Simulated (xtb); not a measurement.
# GFN1-xTB run of CH10B3NSi (SMILES BN(B)[SiH2]BC)

What is the vertical ionisation energy of CH10B3NSi at GFN1-xTB? 

The results are computed with xtb 6.7.1.

20 further runs of the same task are left out: 20 set aside as unsound or not needed.

## (1) The molecule

CH10B3NSi: 16 atoms, total charge 0, spin state singlet. SMILES: `BN(B)[SiH2]BC`. Geometry: relaxed at GFN2-xTB. This is one conformer, not always the lowest.

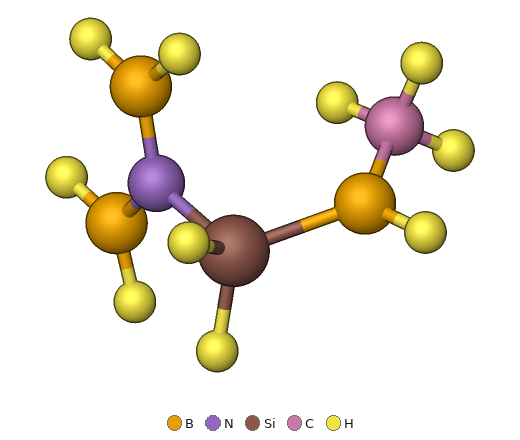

Viewed from a chosen angle; boron amber, nitrogen purple, silicon brown, carbon pink, hydrogen yellow.

## (2) Energy and gradient at GFN1-xTB

.CHRG

```
0
```

.UHF

```
0
```

geom.xyz

```xyz
16

B      0.43797    -2.14686    -0.79780
N      0.80438    -0.80337    -0.54405
B      1.81896    -0.48870     0.39266
Si    -0.05717     0.56719    -1.31668
B     -1.14471     1.51325     0.02286
C     -1.31600     0.98713     1.49020
H     -0.45530    -2.37598    -1.52160
H      1.01531    -3.02151    -0.27593
H      2.42214    -1.34059     0.92249
H      2.04459     0.63741     0.64112
H     -0.78457    -0.03658    -2.44968
H      1.02478     1.34704    -1.95961
H     -1.69692     2.51418    -0.25006
H     -0.92356     1.72397     2.19409
H     -2.36984     0.88308     1.75411
H     -0.82005     0.04035     1.69787
```

Run with:

```sh
xtb geom.xyz --grad --gfn 1 --json | tee run.log
```

Output:

```text
* xtb version 6.7.1
[...]
          :  # basis functions                  50          :
[...]
          :  # electrons                        32          :
[...]
          :  Hamiltonian                  GFN1-xTB          :
[...]
          :  net charge                          0          :
          :  unpaired electrons                  0          :
[...]
   *** convergence criteria satisfied after 10 iterations ***
[...]
         ::                     SUMMARY                     ::
         :::::::::::::::::::::::::::::::::::::::::::::::::::::
         :: total energy             -16.739176186000 Eh    ::
         :: gradient norm              0.042216726477 Eh/a0 ::
         :: HOMO-LUMO gap              2.665190613298 eV    ::
         ::.................................................::
         :: SCC energy               -16.948289762608 Eh    ::
         :: -> electrostatic           0.018236170435 Eh    ::
         :: repulsion energy           0.215430311465 Eh    ::
         :: dispersion energy         -0.006316734857 Eh    ::
         :: halogen bond corr.         0.000000000000 Eh    ::
         :: add. restraining           0.000000000000 Eh    ::
         :: total charge              -0.000000000000 e     ::
         :::::::::::::::::::::::::::::::::::::::::::::::::::::
[...]
        16        2.0000           -0.4129265             -11.2363 (HOMO)
        17                         -0.3149825              -8.5711 (LUMO)
[...]
     #   Z sym  total        # sym  WBO       # sym  WBO       # sym  WBO
 ---------------------------------------------------------------------------
     1   5 B    3.266 --     2 N    1.185     8 H    0.963     7 H    0.950
     2   7 N    3.491 --     3 B    1.189     1 B    1.185     4 Si   1.057
     3   5 B    3.269 --     2 N    1.189     9 H    0.962    10 H    0.938
     4  14 Si   4.246 --     2 N    1.057     5 B    0.988    12 H    0.927
                            11 H    0.926
     5   5 B    3.121 --     6 C    1.040     4 Si   0.988    13 H    0.931
     6   6 C    3.981 --     5 B    1.040    16 H    0.978    15 H    0.953
                            14 H    0.948
     7   1 H    0.998 --     1 B    0.950
     8   1 H    0.997 --     1 B    0.963
     9   1 H    0.998 --     3 B    0.962
    10   1 H    0.996 --     3 B    0.938
    11   1 H    0.992 --     4 Si   0.926
[...]
          | TOTAL ENERGY              -16.739176186000 Eh   |
          | GRADIENT NORM               0.042216726477 Eh/α |
          | HOMO-LUMO GAP               2.665190613298 eV   |
           -------------------------------------------------
[...]
```

Standard error:

```text
normal termination of xtb
```

Run time: 0.12 s. Hardware: 1 thread of AMD EPYC, shared host.

## (3) The doublet cation

coord

```
$coord
      0.827643350802     -4.056977427914     -1.507623502226  b
      1.520057900126     -1.518149276741     -1.028105498103  n
      3.437336231649     -0.923509157105      0.742019860096  b
     -0.108035642545      1.071833760626     -2.488164593772  si
     -2.163188392120      2.859628058090      0.043199139209  b
     -2.486879580008      1.865405349402      2.816069870917  c
     -0.860392304542     -4.489951477588     -2.875407271231  h
      1.918657831594     -5.709826382818     -0.521432129568  h
      4.577181235501     -2.533347945412      1.743253452706  h
      3.863715137149      1.204530329098      1.211541213020  h
     -1.482622425598     -0.069126181639     -4.629224292973  h
      1.936553537994      2.545536678916     -3.703126211078  h
     -3.206714055400      4.751111628012     -0.472544914724  h
     -1.745275459659      3.257831147071      4.146229192780  h
     -4.478348559183      1.668779346135      3.314787492467  h
     -1.549669908499      0.076250449129      3.208509295218  h
$end
```

Run with:

```sh
xtb coord --gfn 1 -c 1 --uhf 1 --grad > xtb.out 2> xtb.err
```

Output:

```text
* xtb version 6.7.1
[...]
          :  # basis functions                  50          :
[...]
          :  # electrons                        31          :
[...]
          :  Hamiltonian                  GFN1-xTB          :
[...]
          :  net charge                          1          :
          :  unpaired electrons                  1          :
[...]
   *** convergence criteria satisfied after 15 iterations ***
[...]
         ::                     SUMMARY                     ::
         :::::::::::::::::::::::::::::::::::::::::::::::::::::
         :: total energy             -16.236086655037 Eh    ::
         :: gradient norm              0.064779341930 Eh/a0 ::
         :: HOMO-LUMO gap              2.379131853870 eV    ::
         ::.................................................::
         :: SCC energy               -16.445200231640 Eh    ::
         :: -> electrostatic           0.098094271896 Eh    ::
         :: repulsion energy           0.215430311459 Eh    ::
         :: dispersion energy         -0.006316734857 Eh    ::
         :: halogen bond corr.         0.000000000000 Eh    ::
         :: add. restraining           0.000000000000 Eh    ::
         :: total charge               1.000000000000 e     ::
         :::::::::::::::::::::::::::::::::::::::::::::::::::::
[...]
        16        1.0107           -0.5925648             -16.1245 (HOMO)
        17                         -0.5051333             -13.7454 (LUMO)
[...]
     #   Z sym  total        # sym  WBO       # sym  WBO       # sym  WBO
 ---------------------------------------------------------------------------
     1   5 b    3.194 --     2 n    1.160     7 h    0.904     8 h    0.889
                             4 si   0.111
     2   7 n    3.476 --     1 b    1.160     3 b    1.123     4 si   1.051
     3   5 b    3.184 --     2 n    1.123     9 h    0.928    10 h    0.922
                             4 si   0.109
     4  14 si   4.042 --     2 n    1.051    12 h    0.897    11 h    0.888
                             5 b    0.743     1 b    0.111     3 b    0.109
     5   5 b    3.025 --     6 c    1.076    13 h    0.880     4 si   0.743
     6   6 c    3.987 --     5 b    1.076    16 h    0.966    15 h    0.920
                            14 h    0.918
     7   1 h    0.999 --     1 b    0.904
     8   1 h    0.989 --     1 b    0.889
     9   1 h    0.993 --     3 b    0.928
[...]
          | TOTAL ENERGY              -16.236086655037 Eh   |
          | GRADIENT NORM               0.064779341930 Eh/α |
          | HOMO-LUMO GAP               2.379131853870 eV   |
           -------------------------------------------------
[...]
```

Standard error:

```text
normal termination of xtb
```

It took 0.11 s on 1 thread of AMD EPYC, shared host.

## (4) What came out

Level: GFN1-xTB.

| quantity | value |
| --- | --- |
| singlet CH10B3NSi: total energy | -16.73918 Eh |
| singlet CH10B3NSi: dipole moment | 2.02 D |
| singlet CH10B3NSi: HOMO energy | -11.24 eV |
| singlet CH10B3NSi: LUMO energy | -8.57 eV |
| singlet CH10B3NSi: HOMO–LUMO gap | 2.67 eV |
| singlet CH10B3NSi: dispersion energy | -16.58 kJ/mol |
| singlet CH10B3NSi: largest force on an atom | 1.036 eV/Å |
| doublet cation: total energy | -16.23609 Eh |
| doublet cation: HOMO energy (partly filled) | -16.12 eV |
| doublet cation: LUMO energy | -13.75 eV |
| doublet cation: dispersion energy | -16.58 kJ/mol |
| doublet cation: largest force on an atom | 2.174 eV/Å |
| vertical ionisation energy (to the doublet cation) | 13.690 eV |

The vertical ionisation energy comes to 13.69 eV (1321 kJ/mol). The largest force (singlet CH10B3NSi) is 1.04 eV/Å: the shape isn't a stationary point for this species at this level. No empirical shift is applied, and without it xTB methods put this difference several eV too high. Mulliken charges (singlet CH10B3NSi) run from -0.37 on N2 to +0.30 on B3.
